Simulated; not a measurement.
C₂H₈AlCl: geometry relaxation (part 2 of 3)

C₂H₈AlCl; RKS PBE0-D4/def2-TZVP. The geometry is a transition state displaced along its imaginary mode. The reaction was set up to form Al1–Cl7 and C2–H6 and to break Al1–C2 and H6–Cl7 (atoms counted from 1 in the order of the input); sticks are drawn by distance alone.

Geometry of the input (Å):
```
Al -1.0252  1.0405  0.6075
C  -0.1470  -0.0773  -0.7405
C  0.4314  -1.4380  -0.3452
H  -1.5914  0.2889  1.8629
H  -1.6031  2.5070  0.1838
H  1.2235  1.0973  0.3921
Cl 1.3966  1.7415  1.4743
H  -0.9811  -0.2345  -1.3627
H  0.5423  0.4654  -1.4348
H  0.6287  -2.0804  -1.1880
H  -0.2773  -1.9437  0.3507
H  1.4026  -1.3666  0.1999
```

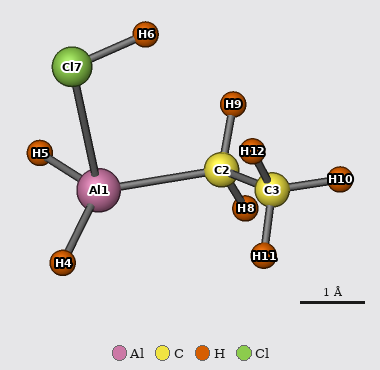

The geometry at step 18 of the log (ball-and-stick view, seen at a tilt; atoms are numbered from 1 in the order of the input).

Trajectory as extended XYZ, continued
```
12
Properties=species:S:1:pos:R:3:forces:R:3 step=2 energy=-21315.33151
Al   -1.0585    1.0274    0.6190    0.0762   0.1905  -0.0270
C    -0.1691   -0.0709   -0.7604    0.3590   0.0425   0.0228
C     0.4199   -1.4161   -0.3320    0.0395   0.0524   0.3630
H    -1.6163    0.2832    1.9012   -0.0284  -0.0168   0.0705
H    -1.5795    2.4689    0.1837   -0.0153  -0.0434   0.0432
H     1.4040    1.0368    0.3793    0.0673   0.2992   0.4126
Cl    1.3515    1.7682    1.4673    0.0125  -0.2706  -0.3579
H    -1.0151   -0.2520   -1.4191   -0.3482  -0.1479  -0.3566
H     0.5307    0.4767   -1.4207   -0.1317  -0.0648   0.1896
H     0.6342   -2.0634   -1.1808    0.0243  -0.1227  -0.1131
H    -0.2672   -1.9529    0.3387    0.1513   0.0740  -0.1604
H     1.3654   -1.3056    0.2240   -0.2063   0.0076  -0.0868
12
Properties=species:S:1:pos:R:3:forces:R:3 step=4 energy=-21315.38208
Al   -1.0908    1.0174    0.6003    0.1634  -0.0452  -0.0898
C    -0.2398   -0.1030   -0.7931   -0.1965  -0.0561  -0.0870
C     0.3968   -1.4161   -0.3342   -0.0071   0.0382  -0.0286
H    -1.6243    0.3044    1.9194   -0.0044   0.0192   0.0196
H    -1.6033    2.4697    0.2019   -0.0156   0.0167   0.0199
H     1.7716    1.1464    0.4173   -0.3678   0.4940   0.9139
Cl    1.3000    1.7370    1.5043    0.3816  -0.4704  -0.8623
H    -1.0697   -0.3250   -1.4853    0.0763  -0.0426   0.0297
H     0.4594    0.4702   -1.4191   -0.0198   0.0391   0.0563
H     0.6772   -2.0624   -1.1727    0.0085   0.0168   0.0234
H    -0.2822   -1.9857    0.3052   -0.0056  -0.0176  -0.0040
H     1.3054   -1.2527    0.2561   -0.0131   0.0080   0.0091
12
Properties=species:S:1:pos:R:3:forces:R:3 step=5 energy=-21315.36364 accepted=F
Al   -1.0307    1.0262    0.5547   -0.6921   0.1052   0.2267
C    -0.3469   -0.1349   -0.8690    0.2210  -0.1360   0.0050
C     0.3972   -1.3610   -0.3338    0.1515  -0.0974  -0.0928
H    -1.5266    0.4114    1.9423    0.0520  -0.0886  -0.0249
H    -1.6147    2.4756    0.2220    0.1737   0.0190  -0.0661
H     1.8638    1.0206    0.5359    0.1982  -0.1266  -0.2195
Cl    1.2911    1.6062    1.5141   -0.0701   0.2129   0.1767
H    -1.1360   -0.4677   -1.5611    0.0489   0.2058   0.1689
H     0.3177    0.5036   -1.4693    0.0316  -0.1496  -0.1475
H     0.8303   -1.9854   -1.1275   -0.0388   0.0995   0.0737
H    -0.2685   -2.0032    0.2508    0.0200   0.0411  -0.0101
H     1.2234   -1.0912    0.3409   -0.0958  -0.0852  -0.0902
12
Properties=species:S:1:pos:R:3:forces:R:3 step=7 energy=-21315.41870
Al   -1.0766    1.0105    0.5861   -0.0279   0.0239  -0.0189
C    -0.2952   -0.1347   -0.8196   -0.0732   0.0708   0.0022
C     0.3848   -1.4129   -0.3445    0.0582  -0.0608   0.0192
H    -1.5858    0.3507    1.9457    0.0233   0.0041  -0.0121
H    -1.5797    2.4727    0.1978    0.0182  -0.0089   0.0118
H     1.8833    1.1894    0.4919    0.0245  -0.0102  -0.0199
Cl    1.3139    1.7276    1.5084   -0.0304   0.0121   0.0238
H    -1.1250   -0.3925   -1.4921   -0.0061  -0.0023  -0.0243
H     0.3821    0.4578   -1.4504   -0.0054   0.0070   0.0129
H     0.7844   -2.0098   -1.1703   -0.0011  -0.0195  -0.0015
H    -0.3068   -2.0487    0.2138   -0.0074  -0.0059  -0.0022
H     1.2206   -1.2098    0.3333    0.0273  -0.0103   0.0092
12
Properties=species:S:1:pos:R:3:forces:R:3 step=8 energy=-21315.28572 accepted=F
Al   -1.1177    1.0495    0.5389    0.0490  -0.4232   0.5293
C    -0.3668   -0.1654   -0.7877    1.0880   0.0390  -0.6772
C     0.4119   -1.4292   -0.3422   -0.9458  -0.3362   0.1313
H    -1.5464    0.3564    1.8989   -0.1547   0.0734   0.1752
H    -1.5605    2.5272    0.2322   -0.0716   0.1843  -0.1805
H     1.9023    1.2664    0.4846    0.0078  -0.0020   0.0002
Cl    1.2746    1.7069    1.5143    0.0170   0.0115  -0.0091
H    -1.1259   -0.3762   -1.5676    0.2461  -0.2522   0.3723
H     0.3601    0.4543   -1.3351   -0.0724   0.1901  -0.2256
H     0.7610   -2.0601   -1.1697   -0.0662   0.2629  -0.0966
H    -0.2826   -2.0559    0.2296    0.2232  -0.1132   0.0999
H     1.2902   -1.2738    0.3040   -0.3205   0.3656  -0.1193
12
Properties=species:S:1:pos:R:3:forces:R:3 step=10 energy=-21315.41974 accepted=F
Al   -1.0775    1.0120    0.5774   -0.0109  -0.0025   0.0166
C    -0.3059   -0.1417   -0.8253    0.0252  -0.0020   0.0026
C     0.3846   -1.4199   -0.3499   -0.0025  -0.0028   0.0054
H    -1.5715    0.3572    1.9434   -0.0090  -0.0001  -0.0003
H    -1.5641    2.4801    0.1967   -0.0026  -0.0001  -0.0060
H     1.8962    1.2146    0.5228    0.0030   0.0134   0.0227
Cl    1.2965    1.7376    1.5318    0.0055  -0.0224  -0.0364
H    -1.1311   -0.4041   -1.5022   -0.0025   0.0030   0.0090
H     0.3705    0.4547   -1.4533    0.0025  -0.0043  -0.0027
H     0.7651   -2.0274   -1.1775   -0.0042   0.0085   0.0010
H    -0.2985   -2.0489    0.2273    0.0044   0.0046  -0.0030
H     1.2357   -1.2138    0.3090   -0.0089   0.0047  -0.0087
12
Properties=species:S:1:pos:R:3:forces:R:3 step=11 energy=-21315.42006
Al   -1.0806    1.0112    0.5789   -0.0022  -0.0032  -0.0051
C    -0.3054   -0.1403   -0.8237    0.0016   0.0035   0.0001
C     0.3845   -1.4182   -0.3489    0.0018  -0.0047   0.0030
H    -1.5794    0.3557    1.9429    0.0002   0.0018   0.0019
H    -1.5706    2.4777    0.1955    0.0019   0.0011  -0.0001
H     1.9121    1.2124    0.5224   -0.0053   0.0047   0.0087
Cl    1.2981    1.7324    1.5238    0.0038  -0.0060  -0.0079
H    -1.1314   -0.4025   -1.4997   -0.0016  -0.0007   0.0026
H     0.3706    0.4559   -1.4523    0.0008   0.0000   0.0017
H     0.7663   -2.0242   -1.1767   -0.0011   0.0006  -0.0026
H    -0.2986   -2.0480    0.2269   -0.0006  -0.0006   0.0000
H     1.2345   -1.2119    0.3110    0.0007   0.0036  -0.0022
12
Properties=species:S:1:pos:R:3:forces:R:3 step=13 energy=-21315.42011
Al   -1.0815    1.0117    0.5772    0.0011   0.0035   0.0017
C    -0.3071   -0.1415   -0.8240    0.0032  -0.0049   0.0033
C     0.3867   -1.4180   -0.3504   -0.0044   0.0031  -0.0024
H    -1.5828    0.3606    1.9425   -0.0021  -0.0010  -0.0003
H    -1.5663    2.4793    0.1915   -0.0002  -0.0001  -0.0007
H     1.9126    1.2108    0.5308    0.0017   0.0000  -0.0013
Cl    1.2955    1.7295    1.5303   -0.0019  -0.0016  -0.0002
H    -1.1352   -0.4060   -1.4966   -0.0006   0.0003   0.0002
H     0.3661    0.4548   -1.4553   -0.0004   0.0011  -0.0013
H     0.7616   -2.0261   -1.1799    0.0011   0.0005   0.0010
H    -0.2918   -2.0462    0.2326    0.0021   0.0002   0.0005
H     1.2420   -1.2087    0.3014    0.0004  -0.0010  -0.0006
12
Properties=species:S:1:pos:R:3:forces:R:3 step=14 energy=-21315.42013
Al   -1.0818    1.0121    0.5767    0.0009   0.0038   0.0018
C    -0.3079   -0.1420   -0.8238    0.0032  -0.0061   0.0031
C     0.3879   -1.4177   -0.3510   -0.0048   0.0049  -0.0032
H    -1.5866    0.3624    1.9414   -0.0011  -0.0009  -0.0005
H    -1.5638    2.4804    0.1897   -0.0001  -0.0002  -0.0001
H     1.9137    1.2107    0.5334    0.0033  -0.0021  -0.0054
Cl    1.2948    1.7263    1.5332   -0.0040   0.0010   0.0045
H    -1.1372   -0.4076   -1.4945   -0.0001   0.0005  -0.0006
H     0.3636    0.4545   -1.4567   -0.0009   0.0007  -0.0019
H     0.7597   -2.0267   -1.1812    0.0014   0.0003   0.0023
H    -0.2881   -2.0453    0.2357    0.0028   0.0007   0.0002
H     1.2459   -1.2069    0.2969   -0.0005  -0.0024  -0.0003
12
Properties=species:S:1:pos:R:3:forces:R:3 step=15 energy=-21315.42014
Al   -1.0821    1.0126    0.5765    0.0010   0.0027   0.0010
C    -0.3085   -0.1424   -0.8235    0.0017  -0.0045   0.0017
C     0.3889   -1.4172   -0.3511   -0.0030   0.0046  -0.0022
H    -1.5907    0.3633    1.9400    0.0001  -0.0003  -0.0004
H    -1.5607    2.4818    0.1888   -0.0001  -0.0004   0.0003
H     1.9139    1.2122    0.5335    0.0029  -0.0022  -0.0058
Cl    1.2943    1.7218    1.5360   -0.0039   0.0017   0.0059
H    -1.1388   -0.4091   -1.4926    0.0002   0.0003  -0.0008
H     0.3614    0.4542   -1.4579   -0.0011   0.0001  -0.0015
H     0.7587   -2.0270   -1.1817    0.0011  -0.0002   0.0020
H    -0.2850   -2.0445    0.2382    0.0020   0.0005   0.0000
H     1.2487   -1.2055    0.2940   -0.0009  -0.0023  -0.0001
12
Properties=species:S:1:pos:R:3:forces:R:3 step=17 energy=-21315.42016
Al   -1.0811    1.0133    0.5759   -0.0010  -0.0022  -0.0007
C    -0.3099   -0.1442   -0.8235   -0.0021   0.0047  -0.0023
C     0.3904   -1.4171   -0.3512    0.0066  -0.0031   0.0045
H    -1.6002    0.3650    1.9360    0.0021   0.0012  -0.0005
H    -1.5496    2.4857    0.1879    0.0003  -0.0002   0.0003
H     1.9126    1.2307    0.5269   -0.0094   0.0088   0.0154
Cl    1.2934    1.7041    1.5483    0.0092  -0.0077  -0.0148
H    -1.1425   -0.4131   -1.4891    0.0006   0.0001   0.0004
H     0.3568    0.4518   -1.4620    0.0001  -0.0020   0.0016
H     0.7571   -2.0289   -1.1816   -0.0016  -0.0011  -0.0014
H    -0.2800   -2.0435    0.2431   -0.0023  -0.0004  -0.0015
H     1.2531   -1.2035    0.2893   -0.0024   0.0020  -0.0011
12
Properties=species:S:1:pos:R:3:forces:R:3 step=18 energy=-21315.42019
Al   -1.0810    1.0127    0.5756    0.0046  -0.0047  -0.0004
C    -0.3099   -0.1451   -0.8237   -0.0055   0.0057  -0.0034
C     0.3894   -1.4183   -0.3509    0.0087  -0.0057   0.0072
H    -1.6005    0.3649    1.9358   -0.0001   0.0015  -0.0008
H    -1.5465    2.4863    0.1881   -0.0002  -0.0004   0.0000
H     1.9143    1.2475    0.5211   -0.0210   0.0164   0.0324
Cl    1.2929    1.6953    1.5535    0.0211  -0.0132  -0.0309
H    -1.1423   -0.4135   -1.4897    0.0008  -0.0004  -0.0003
H     0.3574    0.4504   -1.4621    0.0004  -0.0013   0.0024
H     0.7567   -2.0303   -1.1809   -0.0025  -0.0008  -0.0025
H    -0.2819   -2.0444    0.2427   -0.0031  -0.0008  -0.0017
H     1.2515   -1.2052    0.2905   -0.0033   0.0035  -0.0019
12
Properties=species:S:1:pos:R:3:forces:R:3 step=20 energy=-21315.42029
Al   -1.0796    1.0085    0.5752    0.0223   0.0031   0.0046
C    -0.3095   -0.1497   -0.8239   -0.0106  -0.0016  -0.0001
C     0.3851   -1.4257   -0.3513    0.0074  -0.0037   0.0080
H    -1.6021    0.3652    1.9364   -0.0060  -0.0002  -0.0038
H    -1.5300    2.4873    0.1889   -0.0070  -0.0037  -0.0019
H     1.9166    1.3126    0.5056   -0.0535   0.0341   0.0868
Cl    1.2907    1.6742    1.5711    0.0561  -0.0305  -0.0840
H    -1.1413   -0.4142   -1.4922    0.0026  -0.0009  -0.0039
H     0.3616    0.4445   -1.4596   -0.0007   0.0010   0.0012
H     0.7510   -2.0379   -1.1818   -0.0027  -0.0002  -0.0002
H    -0.2892   -2.0502    0.2406   -0.0008  -0.0002  -0.0027
H     1.2469   -1.2146    0.2911   -0.0071   0.0026  -0.0041
12
Properties=species:S:1:pos:R:3:forces:R:3 step=21 energy=-21315.42049
Al   -1.0762    1.0075    0.5764    0.0089  -0.0091  -0.0028
C    -0.3074   -0.1509   -0.8228   -0.0094  -0.0047   0.0030
C     0.3816   -1.4300   -0.3502    0.0080  -0.0013   0.0068
H    -1.6052    0.3642    1.9350    0.0010   0.0012   0.0014
H    -1.5294    2.4850    0.1878    0.0059   0.0019   0.0015
H     1.9171    1.3588    0.4899   -0.0685   0.0363   0.1158
Cl    1.2971    1.6525    1.5806    0.0625  -0.0276  -0.1128
H    -1.1382   -0.4114   -1.4940    0.0017   0.0012  -0.0033
H     0.3676    0.4420   -1.4556    0.0016   0.0004  -0.0016
H     0.7472   -2.0424   -1.1806   -0.0025  -0.0009  -0.0007
H    -0.2965   -2.0528    0.2392   -0.0020  -0.0006  -0.0027
H     1.2424   -1.2222    0.2945   -0.0072   0.0032  -0.0045
12
Properties=species:S:1:pos:R:3:forces:R:3 step=23 energy=-21315.41919 accepted=F
Al   -1.0636    0.9927    0.5783    0.0290   0.0040  -0.0276
C    -0.3055   -0.1661   -0.8256   -0.0122   0.0006  -0.0070
C     0.3611   -1.4575   -0.3546    0.0033  -0.0015   0.0088
H    -1.5975    0.3537    1.9370    0.0064   0.0022   0.0069
H    -1.4936    2.4788    0.1949   -0.0064   0.0004  -0.0002
H     1.9403    1.5582    0.4816   -0.2243   0.0281   0.3572
Cl    1.2970    1.6353    1.6062    0.2106  -0.0320  -0.3416
H    -1.1340   -0.4084   -1.5068    0.0021  -0.0022   0.0032
H     0.3842    0.4211   -1.4482   -0.0029  -0.0041   0.0111
H     0.7259   -2.0697   -1.1855   -0.0011  -0.0021  -0.0022
H    -0.3317   -2.0746    0.2237   -0.0009  -0.0014  -0.0038
H     1.2176   -1.2632    0.2992   -0.0035   0.0081  -0.0048
12
Properties=species:S:1:pos:R:3:forces:R:3 step=24 energy=-21315.42129
Al   -1.0672    1.0034    0.5776   -0.0021  -0.0045   0.0000
C    -0.3052   -0.1561   -0.8239   -0.0061  -0.0022   0.0005
C     0.3754   -1.4398   -0.3519    0.0055  -0.0021   0.0050
H    -1.5984    0.3624    1.9363   -0.0027  -0.0010   0.0016
H    -1.5109    2.4841    0.1907   -0.0002   0.0036  -0.0017
H     1.9067    1.4253    0.4835   -0.0293   0.0196   0.0615
Cl    1.2933    1.6454    1.5926    0.0378  -0.0144  -0.0602
H    -1.1359   -0.4095   -1.4979    0.0016   0.0017  -0.0009
H     0.3752    0.4340   -1.4537    0.0012  -0.0005  -0.0013
H     0.7397   -2.0527   -1.1825   -0.0013  -0.0008  -0.0005
H    -0.3079   -2.0599    0.2343   -0.0008  -0.0007  -0.0015
H     1.2352   -1.2363    0.2950   -0.0036   0.0012  -0.0024
12
Properties=species:S:1:pos:R:3:forces:R:3 step=26 energy=-21315.42240
Al   -1.0587    0.9942    0.5763    0.0139  -0.0052  -0.0142
C    -0.3057   -0.1682   -0.8270   -0.0055   0.0005  -0.0033
C     0.3609   -1.4593   -0.3552    0.0013   0.0001   0.0049
H    -1.5926    0.3587    1.9370    0.0035   0.0020   0.0027
H    -1.4886    2.4801    0.1908    0.0036   0.0011   0.0013
H     1.9252    1.5851    0.4864   -0.0836   0.0094   0.1352
Cl    1.3004    1.6146    1.6136    0.0756  -0.0051  -0.1264
H    -1.1361   -0.4103   -1.5055   -0.0009  -0.0031  -0.0014
H     0.3839    0.4168   -1.4516   -0.0030  -0.0021   0.0065
H     0.7232   -2.0734   -1.1859   -0.0014  -0.0001  -0.0012
H    -0.3310   -2.0749    0.2258   -0.0009  -0.0014  -0.0010
H     1.2191   -1.2634    0.2956   -0.0027   0.0039  -0.0030
12
Properties=species:S:1:pos:R:3:forces:R:3 step=27 energy=-21315.42296
Al   -1.0471    0.9919    0.5747   -0.0031  -0.0111   0.0020
C    -0.3052   -0.1750   -0.8303    0.0028   0.0057   0.0025
C     0.3545   -1.4693   -0.3580    0.0044  -0.0013   0.0064
H    -1.5821    0.3605    1.9369   -0.0016  -0.0007   0.0007
H    -1.4688    2.4804    0.1899    0.0093   0.0040   0.0001
H     1.9053    1.6612    0.4906   -0.0826   0.0006   0.1792
Cl    1.3062    1.6004    1.6319    0.0787   0.0032  -0.1887
H    -1.1372   -0.4123   -1.5086   -0.0015   0.0012   0.0029
H     0.3878    0.4061   -1.4546   -0.0002  -0.0044   0.0027
H     0.7146   -2.0851   -1.1884   -0.0019  -0.0008  -0.0012
H    -0.3409   -2.0816    0.2223   -0.0018  -0.0013  -0.0018
H     1.2130   -1.2771    0.2936   -0.0024   0.0049  -0.0049
12
Properties=species:S:1:pos:R:3:forces:R:3 step=29 energy=-21315.42492
Al   -1.0313    0.9855    0.5726   -0.0148  -0.0145  -0.0244
C    -0.3088   -0.1887   -0.8353    0.0030   0.0095  -0.0030
C     0.3432   -1.4866   -0.3625    0.0036  -0.0026   0.0066
H    -1.5796    0.3590    1.9319    0.0106   0.0014   0.0090
H    -1.4319    2.4809    0.1892    0.0138   0.0065   0.0046
H     1.9040    1.8130    0.5211   -0.0768  -0.0244   0.1476
Cl    1.3156    1.5680    1.6419    0.0675   0.0303  -0.1437
H    -1.1449   -0.4202   -1.5106   -0.0030   0.0003   0.0065
H     0.3873    0.3862   -1.4617    0.0005  -0.0060   0.0056
H     0.6970   -2.1060   -1.1929   -0.0016  -0.0016  -0.0004
H    -0.3550   -2.0933    0.2204   -0.0022  -0.0028  -0.0018
H     1.2044   -1.2976    0.2860   -0.0006   0.0037  -0.0066
12
Properties=species:S:1:pos:R:3:forces:R:3 step=30 energy=-21315.42364 accepted=F
Al   -1.0183    0.9864    0.5576    0.0359   0.0456   0.1079
C    -0.3016   -0.2051   -0.8280    0.0362  -0.0239  -0.0054
C     0.3414   -1.5171   -0.3812   -0.0126  -0.0026   0.0160
H    -1.5658    0.3876    1.9314   -0.0171   0.0018  -0.0171
H    -1.3996    2.4841    0.1530    0.0034  -0.0318  -0.0022
H     1.8934    1.9421    0.6062    0.0350   0.0311  -0.0659
Cl    1.2918    1.5794    1.6778   -0.0174  -0.0206   0.0753
H    -1.1639   -0.4150   -1.4743   -0.0292  -0.0641  -0.0942
H     0.3855    0.3587   -1.4716    0.0043   0.0167  -0.0208
H     0.6354   -2.1493   -1.2266   -0.0157   0.0240   0.0175
H    -0.3423   -2.1046    0.2393    0.0364   0.0125  -0.0048
H     1.2440   -1.3471    0.2163   -0.0592   0.0113  -0.0063
12
Properties=species:S:1:pos:R:3:forces:R:3 step=31 energy=-21315.42616
Al   -1.0242    0.9827    0.5673    0.0028   0.0039   0.0037
C    -0.3096   -0.1968   -0.8380   -0.0091   0.0005  -0.0091
C     0.3390   -1.4973   -0.3681   -0.0002  -0.0028   0.0029
H    -1.5695    0.3654    1.9325    0.0001  -0.0007  -0.0016
H    -1.4094    2.4821    0.1818    0.0048   0.0001   0.0024
H     1.8970    1.8813    0.5529   -0.0552  -0.0212   0.1071
Cl    1.3113    1.5638    1.6550    0.0555   0.0270  -0.1046
H    -1.1525   -0.4243   -1.5065    0.0035  -0.0062  -0.0030
H     0.3854    0.3736   -1.4692   -0.0005  -0.0014   0.0027
H     0.6791   -2.1216   -1.2007   -0.0017  -0.0007   0.0003
H    -0.3562   -2.0980    0.2247    0.0020  -0.0007  -0.0001
H     1.2095   -1.3105    0.2684   -0.0020   0.0021  -0.0007
12
Properties=species:S:1:pos:R:3:forces:R:3 step=33 energy=-21315.42593 accepted=F
Al   -0.9923    0.9788    0.5544    0.0007  -0.0024   0.0476
C    -0.3119   -0.2206   -0.8480   -0.0070   0.0008  -0.0137
C     0.3242   -1.5288   -0.3827    0.0046  -0.0086   0.0060
H    -1.5424    0.3784    1.9259   -0.0151  -0.0044  -0.0129
H    -1.3469    2.4858    0.1650    0.0131  -0.0024   0.0033
H     1.8552    2.0984    0.6468   -0.1461  -0.1559   0.3184
Cl    1.3232    1.5391    1.6885    0.1540   0.1694  -0.3363
H    -1.1711   -0.4371   -1.4994    0.0049  -0.0122  -0.0127
H     0.3817    0.3351   -1.4924    0.0018   0.0011  -0.0055
H     0.6271   -2.1683   -1.2188   -0.0050   0.0112   0.0147
H    -0.3647   -2.1103    0.2370    0.0136   0.0067  -0.0044
H     1.2180   -1.3504    0.2238   -0.0195  -0.0033  -0.0045
```

Run time: a run of the PBE0-D4/def2-TZVP calculation behind this (12 atoms in its input) took 2.7 min (wall time) on 4 threads of Arm Neoverse V1. The command was `dft run in.yaml --threads 4 --pin off --events-out ev --progress --plain --max-ram 9574MiB`. The host was shared, and the program was a development build.
